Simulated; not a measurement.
# Ca on W(110): change of the work function, part 3 of 4

Wanted: Δφ(θ) for Ca/W(110), starting from the hollow site.

Plane-wave DFT, PBE, built-in PAW.

So far, work function, upper face (eV): step 2 (the clean slab) 4.84; step 3 (37 atoms, coverage 0.111 ML, cell 3x3) 2.57.

### 4. Adsorbate added, k-mesh 6×6×1, coverage 0.25 ML

System of this step: CaW16 (Ca/W(110)). The cell holds 17 atoms: 16 W and 1 Ca. Cell: a = 5.473 Å, b = 5.473 Å, c = 27.831 Å, α = 90.0°, β = 90.0°, γ = 70.5°. Vacuum lies along c.

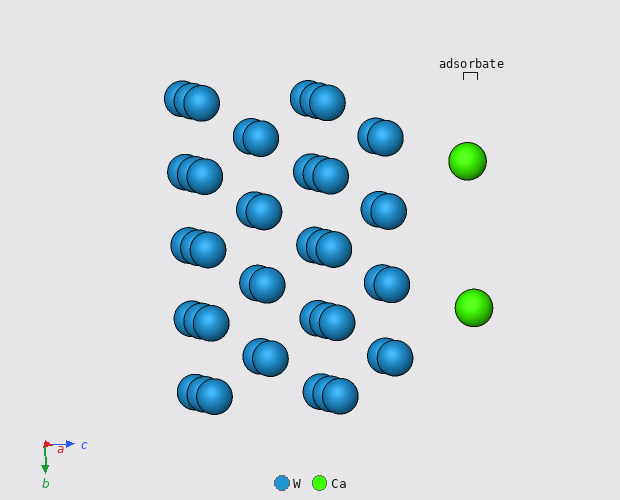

The cell of this step (tungsten blue, calcium green). 1×2×1 cells are drawn. Some periodic images of atoms are drawn too.

Another coverage, to see how the dipoles act on each other as their distance changes.

input.yaml reads:

```yaml
crystal:
  lattice:
    - [4.468914857, -3.16, 0.0]
    - [4.468914857, 3.16, 0.0]
    - [0.0, 0.0, 27.8312890161]
  atoms:
    - { symbol: W, position: [0.0, 0.0, 0.323377045] }
    - { symbol: W, position: [0.25, 0.25, 0.4036628495] }
    - { symbol: W, position: [0.0, 0.0, 0.485309634] }
    - { symbol: W, position: [0.25, 0.25, 0.5640759779] }
    - { symbol: W, position: [0.0, 0.5, 0.323377045] }
    - { symbol: W, position: [0.25, 0.75, 0.4036628495] }
    - { symbol: W, position: [0.0, 0.5, 0.485309634] }
    - { symbol: W, position: [0.25, 0.75, 0.5640759779] }
    - { symbol: W, position: [0.5, 0.0, 0.323377045] }
    - { symbol: W, position: [0.75, 0.25, 0.4036628495] }
    - { symbol: W, position: [0.5, 0.0, 0.485309634] }
    - { symbol: W, position: [0.75, 0.25, 0.5640759779] }
    - { symbol: W, position: [0.5, 0.5, 0.323377045] }
    - { symbol: W, position: [0.75, 0.75, 0.4036628495] }
    - { symbol: W, position: [0.5, 0.5, 0.485309634] }
    - { symbol: W, position: [0.75, 0.75, 0.5640759779] }
    - { symbol: Ca, position: [0.42, 0.42, 0.676622955] }
kpoints:
  mp_grid: { grid: [6, 6, 1] }
hamiltonian:
  xc: pbe
scf:
  occupations: { method: fermi_dirac, width: 0.1 }
  convergence: { dr2_threshold: 1.0e-08 }
efield:
  axis: 3
  dipole_correction: true
  ramp_position: 0.97
  ramp_width: 0.06
relax:
  f_tol: 0.02
  max_steps: 60
  constraints: [{ sites: [0, 1, 4, 5, 8, 9, 12, 13] }]
output:
  dos: { projected: true, e_range: [-8, 4] }
  write_potential: true
  write_density: true
  volumetric_format: npy
  elf: true
```

Run with:

```console
dft run input.yaml --threads 4 --pin off --max-ram 16384MiB --backend cpu --events-out ev --progress --plain --runs-dir out
```

Numbers of over 12 decimals in the logs are rounded to 6 here.

Log:

```text
[...]
Crystal: 17 atoms, lattice volume = 786.054 Å³
Basis set: ecut = 420 eV, 15357 PW (Γ), exchange–correlation on 80×80×384 points (8 copies of the dense FFT grid, shifted against one another)
Bands: 141, of which v1, the nominal top of the filled ones, is band 117 counted from 1 (116 counted from 0)
Symmetry: 2 space group operations
[...]
k-points: 13 of 36 (time reversal used)
[...]
SCF iter   1: F=—  HF=-167964.110588 eV  |F-HF|=—  |Δ(HF+E_count)|=         —  Δρ=1.22e-2  dr2=4.88e1  ethr=1.77e-3  p=0.566 e·Å  D=1.30e-1 V/Å  ΔV_dip=-3.62 eV  dr2_dipole=3.69e1  V_vac-E_F(+/−)=1.77/5.39 eV  ⟨swp⟩=14.8  Hψ=11548  notcnv=0
[...]
SCF iter  12: F=-167963.126058 eV  HF=-167963.126058 eV  |F-HF|=2.24e-9  |Δ(HF+E_count)|=   9.72e-9  Δρ=3.54e-7  dr2=1.93e-9  ethr=4.27e-12  p=0.336 e·Å  D=7.74e-2 V/Å  ΔV_dip=-2.15 eV  dr2_dipole=3.10e-10  V_vac-E_F(+/−)=2.74/4.90 eV  ⟨swp⟩=10.5  Hψ=11771  notcnv=0
SCF 1 converged in 12 iterations: F = -167963.126058 eV  dr2 = 1.93e-9
[...]
relax step   1: F+E_penalty+E_count = -167963.12605759 eV  Δ(F+E_penalty+E_count) = +0.000e0 eV  max|allowed force component| = 1.301e0 eV/Å  Δτ_max = 0.0000 Å  (12 SCF iters, accepted)
[...]
SCF iter   1: F=—  HF=-167963.415719 eV  |F-HF|=—  |Δ(HF+E_count)|=         —  Δρ=3.50e-3  dr2=3.22e-1  ethr=1.15e-4  p=0.336 e·Å  D=7.74e-2 V/Å  ΔV_dip=-2.15 eV  dr2_dipole=1.21e-4  V_vac-E_F(+/−)=2.76/4.91 eV  ⟨swp⟩=2.0  Hψ=7339  notcnv=0
[...]
eigensolver tolerance schedule calibrated: the retry pair's looser diagonalisation under-reported the residual by θ = 0.17 (0.12/decade); ethr = c·dr2/N_el runs at the constant in force after the calibration composes with the one it found (an armed cap, an earlier calibration), c = 7.4e-2
[...]
SCF iter   2: F=—  HF=-167963.381543 eV  |F-HF|=—  |Δ(HF+E_count)|=   3.42e-2  Δρ=1.83e-3  dr2=1.02e-1  ethr=1.01e-4  p=0.374 e·Å  D=8.61e-2 V/Å  ΔV_dip=-2.40 eV  dr2_dipole=3.57e-3  V_vac-E_F(+/−)=2.51/4.91 eV  ⟨swp⟩=4.1  Hψ=3664  notcnv=0
[...]
SCF iter  11: F=-167963.368779 eV  HF=-167963.368779 eV  |F-HF|=2.33e-10  |Δ(HF+E_count)|=   1.19e-9  Δρ=3.03e-7  dr2=2.22e-9  ethr=3.14e-12  p=0.374 e·Å  D=8.62e-2 V/Å  ΔV_dip=-2.40 eV  dr2_dipole=3.08e-13  V_vac-E_F(+/−)=2.50/4.90 eV  ⟨swp⟩=12.8  Hψ=13886  notcnv=0
SCF 2 converged in 11 iterations: F = -167963.368779 eV  dr2 = 2.22e-9
[...]
relax step   2: F+E_penalty+E_count = -167963.36877883 eV  Δ(F+E_penalty+E_count) = -2.427e-1 eV  max|allowed force component| = 1.119e0 eV/Å  Δτ_max = 0.1914 Å  (11 SCF iters, accepted)
SCF iter   1: F=—  HF=-167963.613764 eV  |F-HF|=—  |Δ(HF+E_count)|=         —  Δρ=3.67e-3  dr2=9.93e-1  ethr=1.25e-3  p=0.374 e·Å  D=8.62e-2 V/Å  ΔV_dip=-2.40 eV  dr2_dipole=1.72e-1  V_vac-E_F(+/−)=2.53/4.93 eV  ⟨swp⟩=8.1  Hψ=5442  notcnv=0
[...]
SCF iter  10: F=-167963.562843 eV  HF=-167963.562843 eV  |F-HF|=1.11e-9  |Δ(HF+E_count)|=   1.28e-8  Δρ=5.55e-7  dr2=7.26e-9  ethr=4.27e-12  p=0.416 e·Å  D=9.57e-2 V/Å  ΔV_dip=-2.66 eV  dr2_dipole=8.08e-10  V_vac-E_F(+/−)=2.23/4.90 eV  ⟨swp⟩=13.1  Hψ=14684  notcnv=0
SCF 3 converged in 10 iterations: F = -167963.562843 eV  dr2 = 7.26e-9
[...]
relax step   3: F+E_penalty+E_count = -167963.56284297 eV  Δ(F+E_penalty+E_count) = -1.941e-1 eV  max|allowed force component| = 5.303e-1 eV/Å  Δτ_max = 0.1951 Å  (10 SCF iters, accepted)
[...]
relax step   4: F+E_penalty+E_count = -167963.62263987 eV  Δ(F+E_penalty+E_count) = -5.980e-2 eV  max|allowed force component| = 1.939e-1 eV/Å  Δτ_max = 0.1973 Å  (10 SCF iters, accepted)
[...]
relax step   5: F+E_penalty+E_count = -167963.65897668 eV  Δ(F+E_penalty+E_count) = -3.634e-2 eV  max|allowed force component| = 1.483e-1 eV/Å  Δτ_max = 0.1911 Å  (10 SCF iters, accepted)
[...]
relax step   6: F+E_penalty+E_count = -167963.68508738 eV  Δ(F+E_penalty+E_count) = -2.611e-2 eV  max|allowed force component| = 8.114e-2 eV/Å  Δτ_max = 0.1950 Å  (9 SCF iters, accepted)
[...]
relax step   7: F+E_penalty+E_count = -167963.69483268 eV  Δ(F+E_penalty+E_count) = -9.745e-3 eV  max|allowed force component| = 1.894e-2 eV/Å  Δτ_max = 0.1724 Å  (9 SCF iters, accepted)
SCF iter   1: F=—  HF=-167963.695048 eV  |F-HF|=—  |Δ(HF+E_count)|=         —  Δρ=7.88e-4  dr2=7.11e-3  ethr=2.81e-5  p=0.444 e·Å  D=1.02e-1 V/Å  ΔV_dip=-2.85 eV  dr2_dipole=1.48e-4  V_vac-E_F(+/−)=2.05/4.90 eV  ⟨swp⟩=5.2  Hψ=4661  notcnv=0
[...]
SCF iter   8: F=-167963.695360 eV  HF=-167963.695360 eV  |F-HF|=4.16e-9  |Δ(HF+E_count)|=   8.64e-8  Δρ=8.55e-7  dr2=8.98e-9  ethr=4.27e-12  p=0.445 e·Å  D=1.02e-1 V/Å  ΔV_dip=-2.85 eV  dr2_dipole=1.99e-11  V_vac-E_F(+/−)=2.04/4.90 eV  ⟨swp⟩=13.1  Hψ=14692  notcnv=0
SCF 8 converged in 8 iterations: F = -167963.695360 eV  dr2 = 8.98e-9
relax step   8: F+E_penalty+E_count = -167963.69535999 eV  Δ(F+E_penalty+E_count) = -5.273e-4 eV  max|allowed force component| = 1.842e-2 eV/Å  Δτ_max = 0.0610 Å  (8 SCF iters, accepted)
[...]
SCF converged after 8 iterations
Free energy (F): -167963.695360 eV
[...]
Internal energy: -167963.282897 eV  (E = F + TS)
E sigma→0 (E₀):  -167963.489128 eV
Entropy (-TS):   -0.412463 eV (-24.263 meV/atom)
Fermi energy:    5.462847 eV
Dipole field:    D = 0.102467 V/Å  (p = 0.445116 e·Å, saw-weighted, corrected)
Work function:   Φ+ = 2.0448 eV   Φ− = 4.8966 eV
[...]
--- Forces (eV/Å), atoms counted from 1 ---
  atom   1  W      0.00014742    -0.00000000     0.38398164
  atom   2  W     -0.00768835     0.00000000    -0.30804255
  atom   3  W      0.00127862    -0.00000000     0.01289667
  atom   4  W     -0.00581118     0.00000000    -0.01518676
  atom   5  W     -0.00013868     0.00027125     0.34510256
  atom   6  W      0.00451166    -0.03579118    -0.41611696
  atom   7  W     -0.00054397     0.00773436    -0.00987894
  atom   8  W     -0.00290124    -0.00688490     0.00907493
  atom   9  W     -0.00013868    -0.00027125     0.34510256
  atom  10  W      0.00451166     0.03579118    -0.41611696
  atom  11  W     -0.00054397    -0.00773436    -0.00987894
  atom  12  W     -0.00290124     0.00688490     0.00907493
  atom  13  W     -0.00035666    -0.00000000     0.37788286
  atom  14  W      0.01712366     0.00000000    -0.30751530
  atom  15  W     -0.00623060    -0.00000000     0.00613663
  atom  16  W      0.00154273    -0.00000000    -0.01842405
  atom  17  Ca    -0.00186307    -0.00000000     0.01189424
  max |Σ_I F_I| component: 1.34e-5 eV/Å
--- Band table (eV; the first three rows and the last of 13) ---
  k-point 0: bands = [... 113 lower, 5.8449, 5.8666, 6.0180, 6.0925, 6.1774, 6.3470, 6.4559, 6.5044, ... 20 higher]
  k-point 1: bands = [... 113 lower, 5.3788, 5.6257, 5.7104, 5.7738, 5.9400, 6.3144, 6.4202, 6.5611, ... 20 higher]
  k-point 2: bands = [... 113 lower, 4.8529, 4.9929, 5.2101, 5.4085, 5.6315, 5.7774, 6.0071, 6.1295, ... 20 higher]
  k-point 12: bands = [... 113 lower, 4.7173, 4.7242, 4.7753, 4.9387, 4.9675, 5.0523, 5.0929, 5.5117, ... 20 higher]
--- Relaxed structure (8 steps of the walk, 8 accepted, 0 SCFs on fresh bases) ---
  F+E_penalty+E_count = -167963.69535999 eV   max|allowed force component| = 1.842e-2 eV/Å
  atoms:
    - { symbol: W, position: [0.0, 0.0, 0.323377045] }
    - { symbol: W, position: [0.250000, 0.250000, 0.403663] }
    - { symbol: W, position: [0.000120676, 0.000120676, 0.484838] }
    - { symbol: W, position: [0.253707, 0.253707, 0.565700] }
    - { symbol: W, position: [2.7755575615628914e-17, 0.500000, 0.323377045] }
    - { symbol: W, position: [0.25, 0.750000, 0.403663] }
    - { symbol: W, position: [0.000229944, 0.500085, 0.485035] }
    - { symbol: W, position: [0.245290, 0.755269, 0.563702] }
    - { symbol: W, position: [0.500000, 2.7755575615628914e-17, 0.323377045] }
    - { symbol: W, position: [0.750000, 0.25, 0.403663] }
    - { symbol: W, position: [0.500085, 0.000229944, 0.485035] }
    - { symbol: W, position: [0.755269, 0.245290, 0.563702] }
    - { symbol: W, position: [0.500000, 0.500000, 0.323377045] }
    - { symbol: W, position: [0.750000, 0.750000, 0.403663] }
    - { symbol: W, position: [0.500203, 0.500203, 0.485068] }
    - { symbol: W, position: [0.746869, 0.746869, 0.565689] }
    - { symbol: Ca, position: [0.500775, 0.500775, 0.655556] }
```

Run time: 5.2 min. Hardware: 4 threads of Intel Xeon Platinum 8175M at 2.50GHz (Skylake/Cascade Lake), shared host; peak memory 3.2 GiB.

Step by step:

| step | energy less that of the first step (eV) | largest force component (eV/Å) |
| --- | --- | --- |
| 1 | 0.0000 | 1.3014 |
| 2 | -0.2427 | 1.1186 |
| 3 | -0.4368 | 0.5303 |
| 4 | -0.4966 | 0.1939 |
| 5 | -0.5329 | 0.1483 |
| 6 | -0.5590 | 0.0811 |
| 7 | -0.5688 | 0.0189 |
| 8 | -0.5693 | 0.0184 |

The run keeps the 2 symmetry operations that it works with, so distortions that break them were not tested.

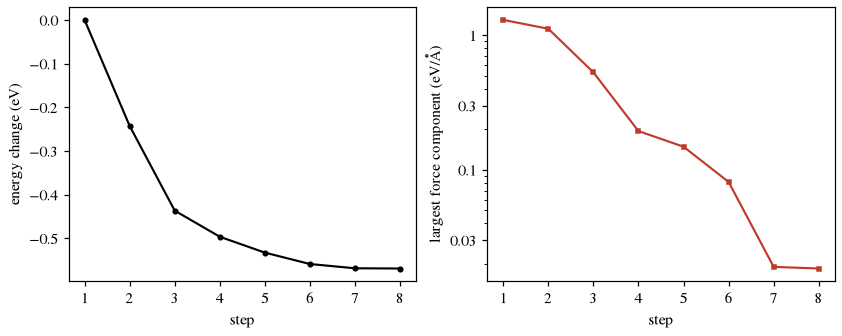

Energy and largest force along the relaxation.

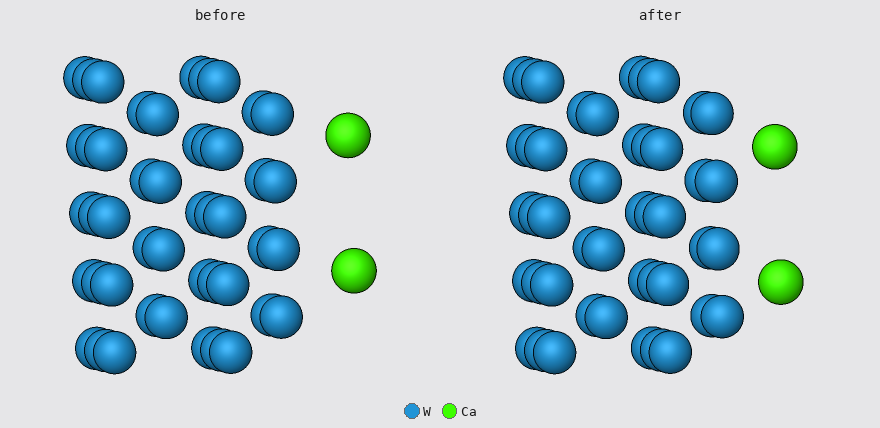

Before and after, at one scale.

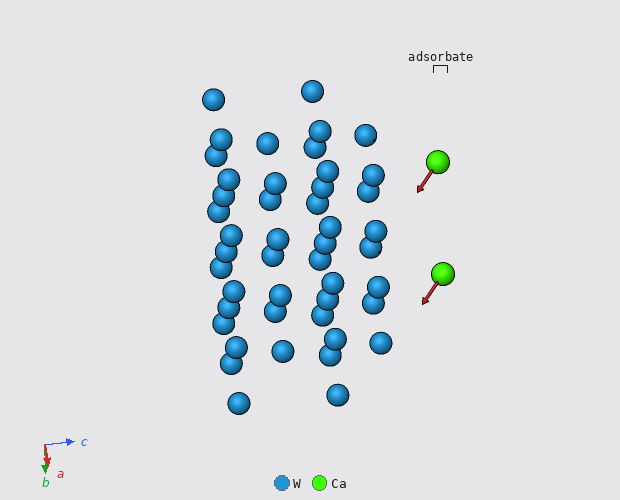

Displacements in the relaxation, exaggerated; the longest in the cell stands for 0.93 Å. 1×2×1 cells are drawn. Some periodic images of atoms are drawn too.

The atoms that moved most (Å):

| atom | dx | dy | dz | length |
| --- | --- | --- | --- | --- |
| Ca17 | 0.722 | 0.000 | -0.586 | 0.930 |
| W4 | 0.033 | 0.000 | 0.045 | 0.056 |
| W16 | -0.028 | 0.000 | 0.045 | 0.053 |
| W8 | 0.002 | 0.032 | -0.010 | 0.033 |
| W12 | 0.002 | -0.032 | -0.010 | 0.033 |
| W3 | 0.001 | 0.000 | -0.013 | 0.013 |
| W7 | 0.001 | 0.000 | -0.008 | 0.008 |
| W11 | 0.001 | 0.000 | -0.008 | 0.008 |

Final coordinates:

```cif
data_structure
_symmetry_space_group_name_H-M 'P 1'
_symmetry_Int_Tables_number 1
_cell_length_a 5.4733
_cell_length_b 5.4733
_cell_length_c 27.8313
_cell_angle_alpha 90.000
_cell_angle_beta 90.000
_cell_angle_gamma 70.529
_cell_volume 786.05
loop_
_atom_site_label
_atom_site_type_symbol
_atom_site_fract_x
_atom_site_fract_y
_atom_site_fract_z
_atom_site_occupancy
W1 W 0.00000 0.00000 0.32338 1
W2 W 0.25000 0.25000 0.40366 1
W3 W 0.00012 0.00012 0.48484 1
W4 W 0.25371 0.25371 0.56570 1
W5 W 0.00000 0.50000 0.32338 1
W6 W 0.25000 0.75000 0.40366 1
W7 W 0.00023 0.50008 0.48503 1
W8 W 0.24529 0.75527 0.56370 1
W9 W 0.50000 0.00000 0.32338 1
W10 W 0.75000 0.25000 0.40366 1
W11 W 0.50008 0.00023 0.48503 1
W12 W 0.75527 0.24529 0.56370 1
W13 W 0.50000 0.50000 0.32338 1
W14 W 0.75000 0.75000 0.40366 1
W15 W 0.50020 0.50020 0.48507 1
W16 W 0.74687 0.74687 0.56569 1
Ca17 Ca 0.50078 0.50078 0.65556 1
```

Numbers from this step:

* energy at zero smearing: -167963.4891 eV
* work function, upper face: 2.045 eV
* work function, lower face: 4.897 eV
* dipole along the normal: 0.4451 e·Å
* step between the vacuum levels: -2.852 eV

Running mean over 2.234 Å of the planar mean; the ramp of the sawtooth is left out. Table of electron's electrostatic potential energy less the Fermi level by z:

| z (Å) | electron's electrostatic potential energy less the Fermi level (eV) |
| --- | --- |
| 4 | 4.90 |
| 6 | 4.75 |
| 8 | -5.75 |
| 10 | -12.5 |
| 12 | -12.5 |
| 14 | -12.7 |
| 16 | -11.6 |
| 18 | -0.602 |
| 20 | 1.28 |
| 22 | 2.00 |
| 24 | 2.04 |

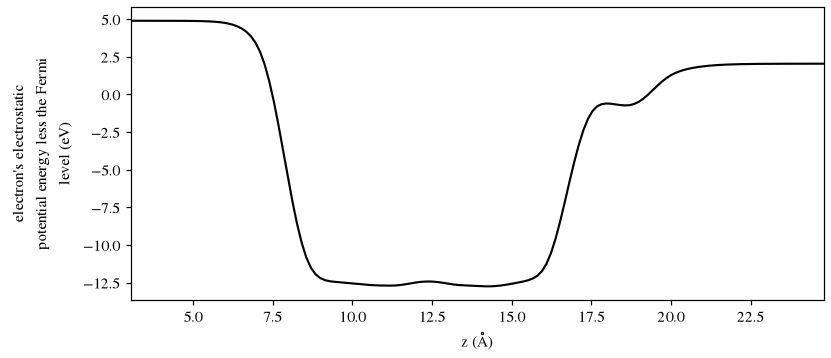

Electron's electrostatic potential energy less the Fermi level against z.

(Continued in part 4 of 4.)

[Logs are printed without paths, hosts, clocks, repeated set-up lines and the standing remarks that a program may print on its own settings, such as how far it seeks lower states.]

[Hosts, paths, dates, database ids (printed as entryN), source tags and the programs' standing remarks are cut or masked in the printed files.]

[Maps of the electrostatic potential energy from the program leave out the sawtooth potential of an applied field or a dipole correction, so their vacuum need not be flat; planar profiles and work functions include it.]
